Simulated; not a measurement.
System: GdCu2Si2, space group I4/mmm (No. 139), 5 atoms in the cell, ThCr2Si2 type.

```yaml
crystal:
  lattice:
    - [-2.00676, 2.00676, 4.98741]
    - [2.00676, -2.00676, 4.98741]
    - [2.00676, 2.00676, -4.98741]
  atoms:
    - { symbol: Gd, position: [0.00000, 0.00000, 0.00000] }
    - { symbol: Cu, position: [0.75000, 0.25000, 0.50000] }
    - { symbol: Cu, position: [0.25000, 0.75000, 0.50000] }
    - { symbol: Si, position: [0.38115, 0.38115, 0.00000] }
    - { symbol: Si, position: [0.61885, 0.61885, 0.00000] }
```

Computed with an electronic-structure code: DFT PBE+U, spin-orbit coupling, plane waves, PAW, Ueff = 6 eV on Gd f, 5×5×5 k mesh, 420 eV cutoff.

How will the Gd f shell be filled?

Counting eigenvalues over 0.6 as filled, Gd has 7 filled f states (f⁷); the eigenvalues sum to 7.0.

The run is magnetic, with a net spin moment of 7.0 μB a cell, so time reversal doesn't pair the spinor levels. The k mesh is coarse for this system. Open shells can settle in several states, and this one need not be the lowest.

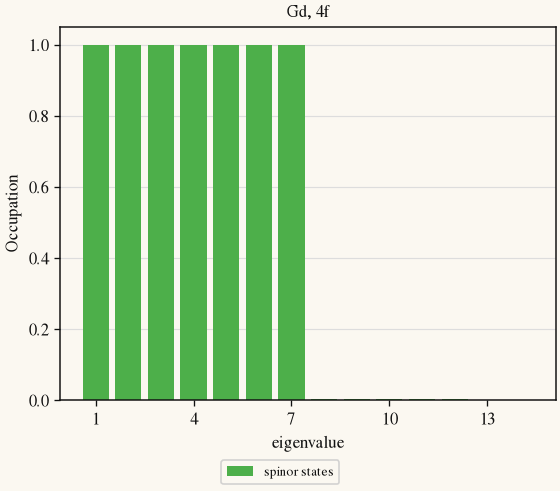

Eigenvalues of the local occupation matrix of the f shell (Löwdin-orthogonalised atomic projectors).

The PBE+U single point with spin-orbit coupling behind this (5 atoms in its input) took 34 s of wall time on 4 threads of Intel Xeon Platinum 8488C (Sapphire Rapids), with a peak memory of 1.5 GiB. The host was shared with other jobs. The program was a development build.
